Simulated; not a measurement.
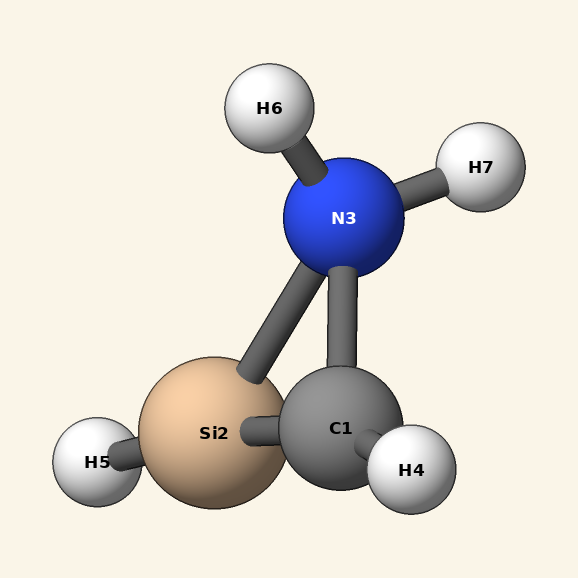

The questions are on Mulliken charges. Charge +1, singlet. Computed geometry: PBE0-D4/def2-TZVP optimisation. No frequency run is at hand to confirm it as a minimum. Properties computed with RKS PBE0-D4/def2-TZVP.

List the Mulliken charges.

```csv
atom,value (e)
C1,−0.16
Si2,0.45
N3,−0.30
H4,0.24
H5,0.16
H6,0.30
H7,0.30
```

Mulliken values depend strongly on the basis set and can even reverse the polarity of a bond.

Cost: the PBE0-D4/def2-TZVP run behind this (7 atoms in its input) took 26 s of wall time on 2 threads of Arm Neoverse V1. The host was shared with other jobs. The program was a development build.
